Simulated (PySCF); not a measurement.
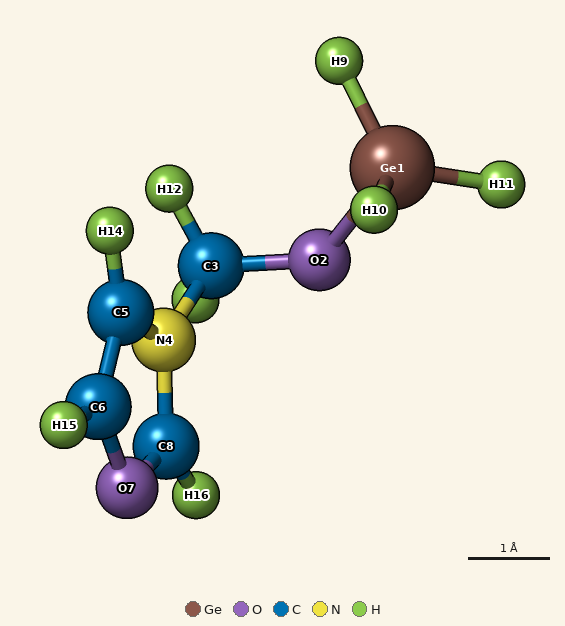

The structure as given in the input (ball-and-stick view, seen at an oblique angle; atoms are numbered from 1 in the order of the input). Sticks mark near contacts. Bond lengths as drawn: C–C 1.36 Å, C–H 1.07 to 1.10 Å, C–N 1.32 to 1.48 Å, C–O 1.30 to 1.36 Å, Ge–H 1.48 to 1.51 Å and Ge–O 1.83 Å.

**C₄H₈GeNO₂ (charge +1): spin–spin coupling calculation**

- system: C₄H₈GeNO₂, charge +1
- method: PBE0/3-21G indirect spin-spin coupling, non-relativistic, gas phase (PySCF 2.14.0)

The geometry comes from this level: GFN2-xTB.

Input:
```
{"job": {"kind": "j", "xc": "PBE0", "basis": "3-21G"}, "charge": 1, "multiplicity": 1}
Ge     2.628149     0.424267     0.257139
O      1.382787    -0.908056     0.377973
C      0.384270    -1.199465    -0.500525
N     -0.820971    -0.425292    -0.144984
C     -1.178241     0.796701    -0.649513
C     -2.262171     1.194914     0.066460
O     -2.537208     0.246055     0.974263
C     -1.664766    -0.702659     0.832596
H      3.057987     0.420657    -1.177428
H      1.889990     1.691151     0.604873
H      3.568361    -0.074796     1.281793
H      0.621301    -0.954933    -1.544168
H      0.125297    -2.263239    -0.417396
H     -0.654157     1.271784    -1.455248
H     -2.881403     2.071221     0.025378
H     -1.666825    -1.579366     1.457376
```

The first line tells a small driver script what to run in PySCF; the rest is the geometry in Å.

Run on 1 CPU thread, shared host.

Command:
```bash
OMP_NUM_THREADS=1 python <driver script> task.json out
```

Output:
```
coarse grid: 63392 points
cycle   1  E = -2426.3153703500  dE =  1.575e-02  |g| = 7.754e-01  |ddm| = 3.978e+00
cycle   2  E = -2425.9161303388  dE =  3.992e-01  |g| = 1.583e+00  |ddm| = 2.521e+00
cycle   3  E = -2426.4407743035  dE = -5.246e-01  |g| = 1.248e-01  |ddm| = 1.841e+00
cycle   4  E = -2426.4419354309  dE = -1.161e-03  |g| = 1.153e-01  |ddm| = 2.241e-01
cycle   5  E = -2426.4443262896  dE = -2.391e-03  |g| = 1.916e-02  |ddm| = 8.864e-02
cycle   6  E = -2426.4443957122  dE = -6.942e-05  |g| = 7.708e-03  |ddm| = 2.225e-02
cycle   7  E = -2426.4444098810  dE = -1.417e-05  |g| = 2.199e-03  |ddm| = 9.838e-03
cycle   8  E = -2426.4444111409  dE = -1.260e-06  |g| = 4.302e-04  |ddm| = 2.563e-03
final grid: 134256 points
cycle   9  E = -2426.4443673885  dE = -2.508e-08  |g| = 5.220e-04  |ddm| = 1.166e-03
cycle  10  E = -2426.4443673283  dE =  6.022e-08  |g| = 7.439e-04  |ddm| = 1.087e-03
cycle  11  E = -2426.4443674512  dE = -1.229e-07  |g| = 8.584e-05  |ddm| = 6.592e-04
cycle  12  E = -2426.4443674528  dE = -1.576e-09  |g| = 1.655e-05  |ddm| = 8.400e-05
cycle  13  E = -2426.4443674528  dE = -4.320e-11  |g| = 5.955e-06  |ddm| = 1.938e-05
```

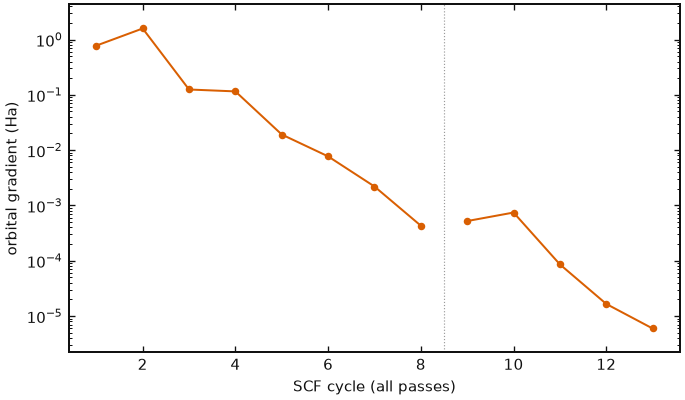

Convergence of the self-consistent field: orbital gradient against the SCF cycle. The dotted line marks the change from a coarse to the final integration grid. The first 8 cycles use a coarse grid, the final grid takes over at cycle 9, and the field converges after 13 cycles in all.

```
converged SCF energy = -2426.4443674528

Indirect spin-spin couplings (Hz)
  i      j    bonds     total        FC       PSO       DSO        SD
  1 O    2 C    1     23.574    21.641     2.156    -0.223         -
  1 O    3 N    2      2.171     2.377    -0.306     0.030     0.070
  1 O    4 C    3      0.261     0.186     0.088    -0.012         -
  1 O    5 C    4     -0.155    -0.184     0.012     0.016         -
  1 O    7 C    3     -0.025    -0.067     0.071    -0.029         -
  1 O    8 H    2     -0.685    -0.954     0.011     0.258         -
  1 O    9 H    2     -2.260    -2.434    -0.073     0.247         -
  1 O   10 H    2    -11.667   -11.660    -0.121     0.114         -
  1 O   11 H    2     -2.376    -2.430     0.122    -0.068         -
  1 O   12 H    2     -9.800    -9.725     0.006    -0.080         -
  2 C    3 N    1     -2.920    -2.544     0.133    -0.158    -0.352
  2 C    4 C    2      0.114     0.273    -0.180     0.021         -
  2 C    5 C    3      1.399     1.465     0.006    -0.072         -
  2 C    6 O    3      0.606     0.445     0.120     0.042         -
  2 C    7 C    2      0.727     0.901    -0.197     0.023         -
  2 C    8 H    3      0.331     0.336    -0.056     0.051         -
  2 C    9 H    3     -0.481    -0.246    -0.032    -0.203         -
  2 C   10 H    3      5.025     5.629     0.065    -0.669         -
  2 C   11 H    1    120.566   119.134     0.073     1.359         -
  2 C   12 H    1    128.449   127.119     0.048     1.282         -
  2 C   13 H    3      1.367     1.279    -0.057     0.144         -
  2 C   14 H    4     -0.215     0.014     0.118    -0.347         -
  2 C   15 H    3      1.022     0.987    -0.057     0.092         -
  3 N    4 C    1    -10.875   -12.846     2.255    -0.150    -0.133
  3 N    5 C    2     -0.347    -0.641     0.114    -0.018     0.200
  3 N    6 O    2     -1.937    -0.864    -1.297     0.005     0.219
  3 N    7 C    1    -13.117   -15.835     3.718    -0.157    -0.843
  3 N    9 H    4     -0.231    -0.136     0.003    -0.111     0.013
  3 N   10 H    4      0.181     0.032    -0.030     0.171     0.008
  3 N   11 H    2     -1.815    -1.710     0.025    -0.117    -0.012
  3 N   12 H    2     -1.266    -1.210     0.034    -0.094     0.004
  3 N   13 H    2     -1.710    -2.120     0.376     0.045    -0.011
  3 N   14 H    3     -1.674    -1.939     0.040     0.214     0.011
  3 N   15 H    2     -3.015    -3.643     0.502     0.096     0.029
  4 C    5 C    1     59.936    65.487    -5.846     0.295         -
  4 C    6 O    2      1.745     0.740     1.008    -0.002         -
  4 C    7 C    2     -0.627    -0.476    -0.165     0.014         -
  4 C    9 H    5      0.621     0.242    -0.063     0.442         -
  4 C   10 H    5     -0.269     0.131     0.039    -0.440         -
  4 C   11 H    3      2.297     2.234    -0.195     0.257         -
  4 C   12 H    3      4.197     4.498     0.078    -0.379         -
  4 C   13 H    1    144.407   143.127     0.109     1.172         -
  4 C   14 H    2      4.707     5.767    -0.634    -0.426         -
  4 C   15 H    3      2.264     2.849     0.044    -0.630         -
  5 C    6 O    1     19.303    14.195     5.279    -0.171         -
  5 C    7 C    2     -0.425     0.100    -0.509    -0.017         -
  5 C    9 H    6      0.355     0.144     0.007     0.204         -
  5 C   10 H    6     -0.196     0.073     0.048    -0.316         -
  5 C   11 H    4     -0.421    -0.290     0.112    -0.243         -
  5 C   13 H    2      2.877     4.047    -0.801    -0.368         -
  5 C   14 H    1    155.364   154.400    -0.096     1.061         -
  5 C   15 H    3      3.450     4.117     0.035    -0.702         -
  6 O    7 C    1     20.226    13.093     7.317    -0.185         -
  6 O   12 H    4      0.172    -0.015     0.036     0.151         -
  6 O   13 H    3     -1.287    -1.783     0.180     0.316         -
  6 O   14 H    2    -12.569   -13.538     0.818     0.150         -
  6 O   15 H    2    -12.657   -13.773     0.939     0.178         -
  7 C    8 H    5     -0.249    -0.009     0.058    -0.297         -
  7 C   11 H    3      5.564     5.838     0.111    -0.386         -
  7 C   12 H    3      1.854     1.878    -0.231     0.207         -
  7 C   13 H    3      3.360     3.852     0.103    -0.596         -
  7 C   14 H    3      4.059     4.675     0.079    -0.694         -
  7 C   15 H    1    166.200   165.005    -0.077     1.272         -
  8 H    9 H    2      8.757    13.387     0.176    -4.805         -
  8 H   10 H    2      4.712    10.880     0.315    -6.483         -
  8 H   11 H    4      2.055     0.389    -0.521     2.187         -
  8 H   12 H    4     -0.988    -0.334     0.324    -0.978         -
  8 H   13 H    6      0.683    -0.002    -0.256     0.941         -
  8 H   14 H    7     -0.508     0.004     0.187    -0.699         -
  8 H   15 H    6     -0.981    -0.003     0.288    -1.266         -
  9 H   10 H    2      5.847    11.417     0.267    -5.836         -
  9 H   11 H    4     -0.845    -0.101     0.044    -0.787         -
  9 H   12 H    4     -0.974     0.477     0.484    -1.935         -
  9 H   13 H    6      1.598     0.229    -0.341     1.710         -
  9 H   14 H    7      0.364    -0.029     0.053     0.340         -
  9 H   15 H    6     -0.212     0.009     0.171    -0.392         -
 10 H   11 H    4     -2.729    -0.269     0.294    -2.755         -
 10 H   12 H    4     -1.652    -0.405     0.295    -1.543         -
 10 H   13 H    6     -1.790     0.105     0.180    -2.076         -
 10 H   14 H    7     -0.962    -0.021     0.209    -1.149         -
 10 H   15 H    6     -0.576    -0.076     0.105    -0.604         -
 11 H   12 H    2    -11.114   -10.617     0.847    -1.344         -
 11 H   13 H    4      1.016    -0.218    -0.633     1.867         -
 11 H   14 H    5     -0.547     0.107     0.422    -1.075         -
 11 H   15 H    4     -1.161    -0.295     0.631    -1.498         -
 12 H   13 H    4     -0.893    -0.122     0.584    -1.355         -
 12 H   14 H    5     -0.435     0.489     0.528    -1.452         -
 12 H   15 H    4      0.589    -0.244    -0.485     1.318         -
 13 H   14 H    3      1.544     2.301     0.353    -1.110         -
 13 H   15 H    4     -1.214     0.311     0.792    -2.317         -
 14 H   15 H    4     -0.930     0.709     0.761    -2.401         -
```

Key numbers:

```tsv
quantity	value
outcome	converged
total energy	−2426.444367 hartree
HOMO	−12.12 eV
LUMO	−6.01 eV
wall time	20 s
peak memory	0.77 GiB
```

Remarks:

Settings chosen away from the usual ones: PBE0/3-21G. Spin–orbit coupling is left out, which matters for the heavy atoms.

Hardware used: one thread of Arm Neoverse V1. The machine was shared with other jobs.
